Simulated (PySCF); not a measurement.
## BF$_{3}$: geometry relaxation

System: BF$_{3}$.
Method: PBE0-D3(BJ)/def2-SVP geometry optimisation, gas phase (PySCF 2.14.0).

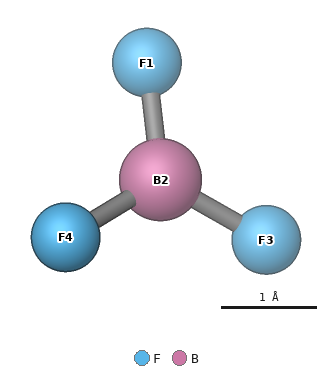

Figure 1. The starting structure (ball-and-stick view, seen at a tilt; atoms are numbered from 1 in the order of the input).

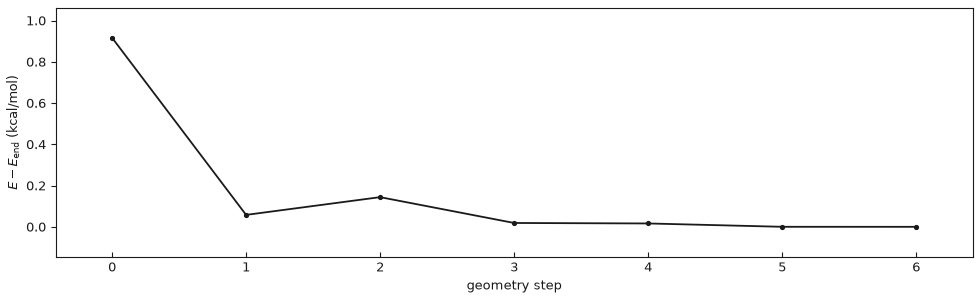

Figure 2. Progress of the relaxation, step by step (steps are counted from 0).

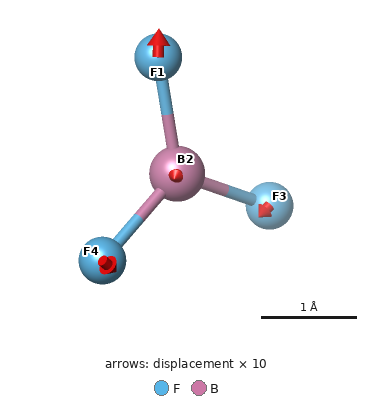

Figure 3. The starting structure with the displacements as red arrows, magnified 10 times (ball-and-stick view, seen at a tilt). The two geometries are laid on each other by the best rigid fit. The largest move after the best rigid fit is that of F1, 0.031 Å. By element the largest moves are F 0.031 Å, B 0.013 Å. Distances before and after: F1–B2 1.278 → 1.310 Å, B2–F4 1.327 → 1.310 Å. The energy falls by 0.92 kcal/mol in 6 geometry steps. The largest force component goes from 1.7 to 0.0059 eV/Å. (Atoms are counted from 1 in the order of the input.)

The input that produced these results follows, with the program's output.

Input file
```
{"job": {"xc": "PBE0", "basis": "def2-SVP", "d3": "d3bj", "grid": 2, "kind": "geom", "shake": 0.01}, "charge": 0, "multiplicity": 1}
F     -0.052824     1.269528    -0.085739
B     -0.005436    -0.004627    -0.002209
F     -0.958361    -0.743129    -0.520329
F      1.044383    -0.551916     0.598123
```

The first line tells a small driver script what to run in PySCF; the rest is the geometry in Å.

Launch command:
```bash
OMP_NUM_THREADS=1 python <driver script> task.json out
```

The program's output
```
step   0  E = -323.99314691  max force = 0.033509
step   1  E = -323.99451557  max force = 0.006125
step   2  E = -323.99437848  max force = 0.008522
step   3  E = -323.99457806  max force = 0.003461
step   4  E = -323.99458176  max force = 0.002422
step   5  E = -323.99460758  max force = 0.000297
step   6  E = -323.99460783  max force = 0.000116
optimisation converged
```

Trajectory as extended XYZ (Å, eV, eV/Å), 7 frames, from step=0 to step=6
```
4
Properties=species:S:1:pos:R:3:forces:R:3 step=0 energy=-8816.30259
F    -0.0528    1.2695   -0.0857   -0.2321   1.7231  -0.1499
B    -0.0054   -0.0046   -0.0022    0.7278  -1.6088   0.3157
F    -0.9584   -0.7431   -0.5203    0.1383  -0.0713   0.1310
F     1.0444   -0.5519    0.5981   -0.6341  -0.0429  -0.2968
4
Properties=species:S:1:pos:R:3:forces:R:3 step=1 energy=-8816.33983
F    -0.0587    1.3022   -0.0821    0.0823  -0.0425   0.0117
B     0.0107   -0.0045   -0.0004   -0.3150   0.0365  -0.0732
F    -0.9453   -0.7413   -0.5116   -0.0476   0.0172  -0.0680
F     1.0117   -0.5870    0.5993    0.2802  -0.0113   0.1295
4
Properties=species:S:1:pos:R:3:forces:R:3 step=2 energy=-8816.33610
F    -0.0505    1.2989   -0.0873   -0.0583   0.0071   0.1365
B    -0.0046   -0.0062    0.0199    0.1308  -0.0346  -0.4382
F    -0.9461   -0.7402   -0.5234   -0.0489   0.0316   0.1374
F     1.0196   -0.5831    0.5960   -0.0236  -0.0041   0.1643
4
Properties=species:S:1:pos:R:3:forces:R:3 step=3 energy=-8816.34153
F    -0.0538    1.3000   -0.0835   -0.0021  -0.0104   0.0512
B     0.0028   -0.0060    0.0075   -0.0375  -0.0312  -0.1780
F    -0.9478   -0.7412   -0.5179   -0.0069   0.0377   0.0424
F     1.0171   -0.5836    0.5990    0.0464   0.0038   0.0843
4
Properties=species:S:1:pos:R:3:forces:R:3 step=4 energy=-8816.34163
F    -0.0516    1.2979   -0.0783   -0.0125   0.0240  -0.0408
B     0.0051   -0.0085   -0.0031    0.0363  -0.0668   0.1245
F    -0.9538   -0.7399   -0.5189    0.0927   0.0354   0.0144
F     1.0187   -0.5802    0.6054   -0.1165   0.0073  -0.0981
4
Properties=species:S:1:pos:R:3:forces:R:3 step=5 energy=-8816.34233
F    -0.0515    1.2991   -0.0797    0.0042   0.0067   0.0013
B     0.0048   -0.0074    0.0012   -0.0085  -0.0153  -0.0009
F    -0.9505   -0.7382   -0.5195    0.0094   0.0080  -0.0006
F     1.0156   -0.5842    0.6032   -0.0051   0.0006   0.0002
4
Properties=species:S:1:pos:R:3:forces:R:3 step=6 energy=-8816.34234
F    -0.0492    1.2994   -0.0783    0.0011   0.0024   0.0015
B     0.0045   -0.0074    0.0013   -0.0006  -0.0059  -0.0021
F    -0.9506   -0.7363   -0.5218    0.0005   0.0058  -0.0041
F     1.0136   -0.5863    0.6039   -0.0009  -0.0022   0.0046
```

Summary

```csv
quantity,value
outcome,converged
total energy,−323.994608 hartree
dipole moment,0.00 D
point group,D3h
hardware,"1 CPU thread, shared host"
wall time,14 s
peak memory,0.31 GiB
```

Hardware: one thread of Arm Neoverse N1. The machine was shared with other jobs.
